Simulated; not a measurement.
```yaml
crystal:
  periodic: [false, false, false]
  atoms:
    - {symbol: Na, position_ang: [1.226131, -0.133851, 1.500337]}
    - {symbol: C, position_ang: [-0.195634, -0.388930, -0.249455]}
    - {symbol: S, position_ang: [-0.181454, 1.270212, -0.191378]}
    - {symbol: H, position_ang: [-0.793624, -0.933495, -0.996102]}
basis:
  gaussian: {orbitals: def2-TZVPP}
hamiltonian: {xc: pbe, dispersion: d4}
```

Geometry: moved along internal coordinates away from the minimum.

Describe the molecule in this file.

The molecule is CHNaS. All atoms lie on one plane.

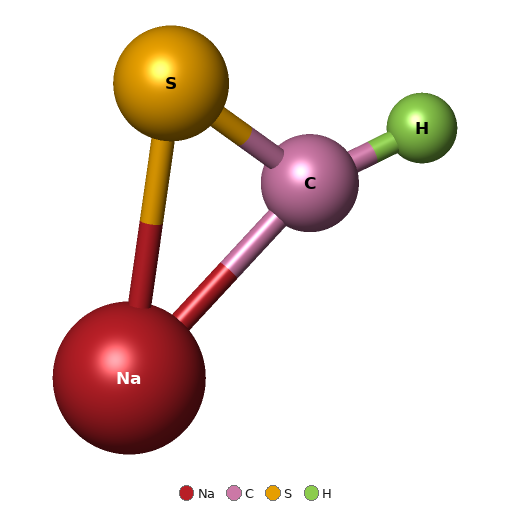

The picture comes from a calculation with the program.

The run behind this (4 atoms in its input) took 1.4 s on 2 threads (processor not recorded). The program was a development build.
